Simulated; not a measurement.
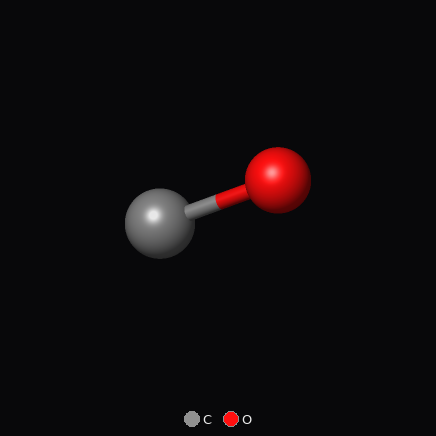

Source: calculation with the program.

Question: Count the atoms of each element.

Answer: CO, 2 atoms: 1 carbon and 1 oxygen.

Question: Count the bonded pairs by element.

Answer: 1 C–O. Sticks follow a distance rule.

Question: What is the point group of this geometry?

Answer: C∞v.

The PBE0-D4/def2-TZVP relaxation behind this (2 atoms in its input) took 1.6 s on 2 threads of Arm Neoverse V1. The host was shared with other jobs. The program was a development build.
